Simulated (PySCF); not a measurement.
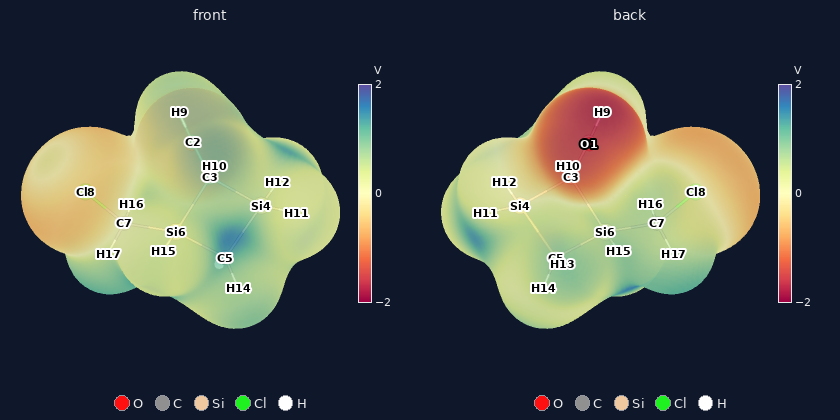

The picture shows: C4H9ClOSi2. The molecular electrostatic potential painted on the density surface at 0.002 e/bohr³, seen from the front and from behind; red is negative and blue positive.

Geometry: GFN2-xTB.

Level of theory: PBE0/pcSseg-1, SCF density, gas phase, non-relativistic in PySCF.

```xyz
17

O     0.1444    1.3963   -1.7708
C     0.3347    1.7912   -0.6408
C     0.7544    0.9295    0.4568
Si    1.9702   -0.4399   -0.1769
C     0.5816   -1.7439    0.0718
Si   -0.5924   -0.4285    0.8104
C    -2.1894   -0.1497   -0.1869
Cl   -3.0155    1.2640    0.5192
H     0.1771    2.8598   -0.3939
H     1.0519    1.5063    1.3280
H     3.0797   -0.5982    0.7662
H     2.4237   -0.2322   -1.5433
H     0.2278   -2.1863   -0.8554
H     0.8331   -2.5636    0.7367
H    -0.9111   -0.5031    2.2375
H    -1.9885    0.0895   -1.2280
H    -2.8889   -0.9793   -0.1405
```

Question: Which sites attract a positive test charge, and which a negative one?

Answer: A positive charge is drawn to the negative regions and a negative charge to the positive ones. The most negative region (about −1.7 V) lies over O1, the most positive (about +1.5 V) over Si4 and Si6. Cl8 shows a σ-hole: about +0.2 V at the tip opposite its bond, against about −0.4 V on its flanks. O1 is a likely acceptor of a hydrogen bond.

Question: How polar is the molecule by this calculation?

Answer: Its dipole moment is 2.90 D.

The PBE0/pcSseg-1 NMR shielding run behind this (17 atoms in its input) took 84 s (wall time) on one thread of Arm Neoverse N1, with a peak memory of 0.87 GiB. The host was shared with other jobs, which can slow a run.
